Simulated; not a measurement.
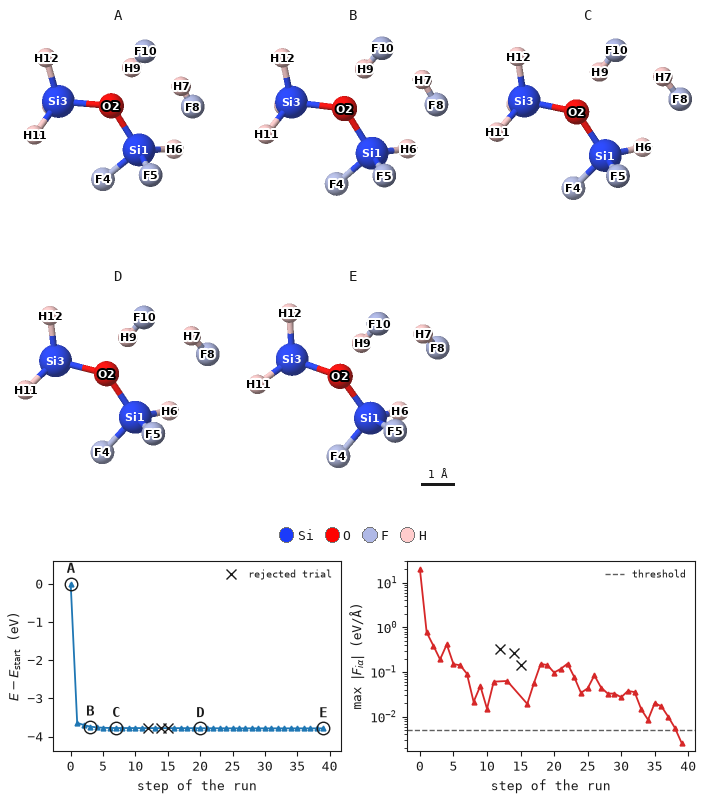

Frames of a relaxation of Si2H6OF4 (started from a transition state, displaced along its imaginary mode), marked on the history of the run. A ball-and-stick model, seen at a tilt.

All numbers below come from RKS PBE0-D4/def2-TZVP. Set-up: force threshold 0.005 eV/Å; at most 200 steps.

> What happens along the run?

The atom that moves furthest after the best rigid fit is an F atom (0.87 Å). Largest moves by element: F 0.87 Å, H 0.65 Å, O 0.37 Å, Si 0.25 Å. Some distances before and after: F–Si 2.313 → 3.042 Å, F–H 0.734 → 0.949 Å, F–H 0.760 → 0.937 Å, H–Si 1.486 → 1.458 Å. Bond angles that change, for instance: Si–O–Si 123.5° → 132.9°, O–Si–F 100.1° → 106.4°, O–Si–F 113.2° → 107.1°. Among other motions, groups turn about O–Si by about 35°, O–Si by about 25°. Over 36 accepted moves (39 points after the start) the energy falls by 3.785 eV. Largest force component: 20 eV/Å at the start, 0.0026 eV/Å at the end. The line search rejected the trial steps at points 12, 14, 15 of the run, counted from 0. From step 0 to 3: an H atom moves most (0.32 Å), energy −3.741 eV. From step 3 to 7: an F atom moves most (0.32 Å), energy −0.036 eV. From step 7 to 20: an F atom moves most (0.40 Å), energy −0.005 eV. From step 20 to 39: an F atom moves most (0.35 Å), energy −0.003 eV.

Timing: the PBE0-D4/def2-TZVP run behind this (13 atoms in its input) took 58 s of wall time on one NVIDIA H100 GPU, with 4 threads of AMD EPYC 7R13. The command was `dft run in.yaml --threads 4 --pin off --events-out ev --progress --plain --max-ram 46080MiB --backend cuda --devices 0, --max-vram 37GiB`. The host and GPU were shared, so the time is rough. The program was a development build.
